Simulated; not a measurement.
```sh
dft run in.yaml --threads 2 --pin off --events-out ev --progress --plain --max-ram 4352MiB
```

```yaml
crystal:
  periodic: [false, false, false]
  atoms:
    - {symbol: N, position_ang: [-0.151492, -1.207171, -0.416424]}
    - {symbol: C, position_ang: [0.481127, -0.637504, 0.513723]}
    - {symbol: Na, position_ang: [-1.215914, 3.151261, -1.019978]}
    - {symbol: H, position_ang: [-0.666620, -0.506400, -0.962846]}
    - {symbol: H, position_ang: [0.467508, 0.445561, 0.692101]}
    - {symbol: H, position_ang: [1.085390, -1.245746, 1.193426]}
basis:
  gaussian: {orbitals: "def2-TZVPPD.json"}
total_charge: -1
hamiltonian: {xc: pbe0, dispersion: d4}
output: {orbitals: {seedname: orbitals}}
```

Describe the molecule in this file.

It has 6 atoms: 1 carbon, 3 hydrogen, 1 nitrogen and 1 sodium (CH3NNa(-)). Judged by distances it falls into 2 fragments: CH3N, Na. This geometry has Cs symmetry. All atoms lie on one plane. Coordination: 1 N bent; 1 C trigonal planar.

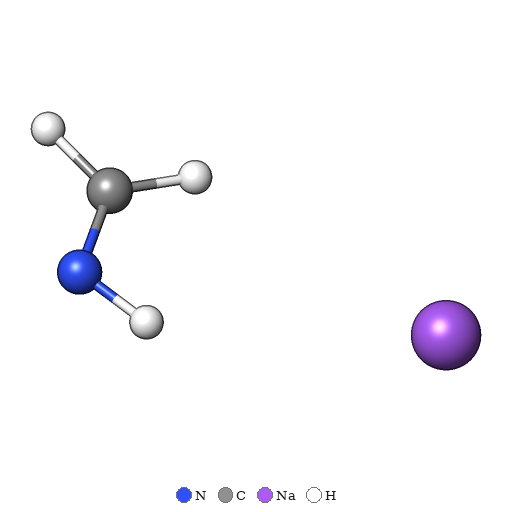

Run time: the PBE0-D4/def2-TZVPPD run behind this (6 atoms in its input) needed 2 s (wall time) on 2 threads of Arm Neoverse V2. The host was shared with other jobs. The program was a development build.
